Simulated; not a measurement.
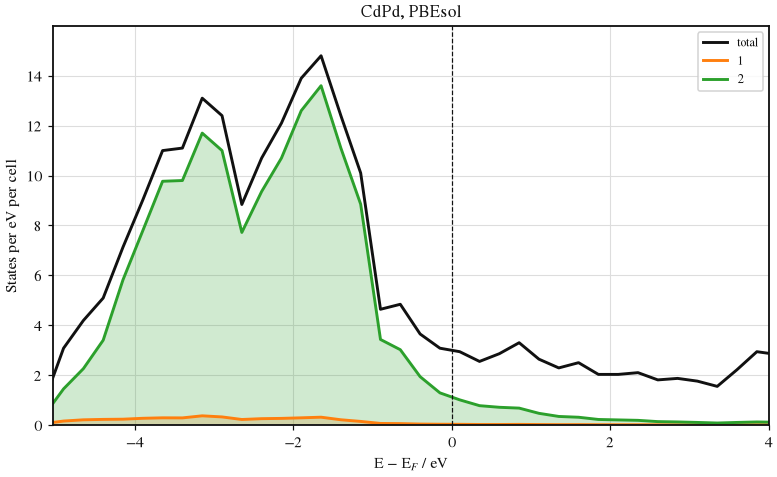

Density of states. Energies are counted from the Fermi level. The partial curves are projected on Löwdin-orthogonalised atomic shells; they sum to less than the total at higher energies, where shells without a projector contribute.

Structure: CdPd (amorphous cell), 8 atoms in the cell; a = 5.62 Å, b = 4.87 Å, c = 5.13 Å, α = 82.04°, β = 89.10°, γ = 102.57°.

Computed with an electronic-structure code: DFT with PBEsol, PAW plane waves, no spin polarisation, 4×4×4 k mesh, 420 eV cutoff, Fermi-Dirac smearing of 0.031 eV.

The numbered curves are projections. Which is which? The candidates: Cd 4d, Pd 4d.

1 is Cd 4d; 2 is Pd 4d.

What is the density of states at the Fermi level?

It is a metal. The density of states at the Fermi level is about 3 per eV and cell (mean within 0.25 eV), or 0.38 per atom.

The atoms aren't at rest in this cell (largest force 1.9 eV/Å), so the relaxed material can differ.

Timing: the run behind this (8 atoms in its input) needed 14 s on 2 threads (processor not recorded). The program was a development build.
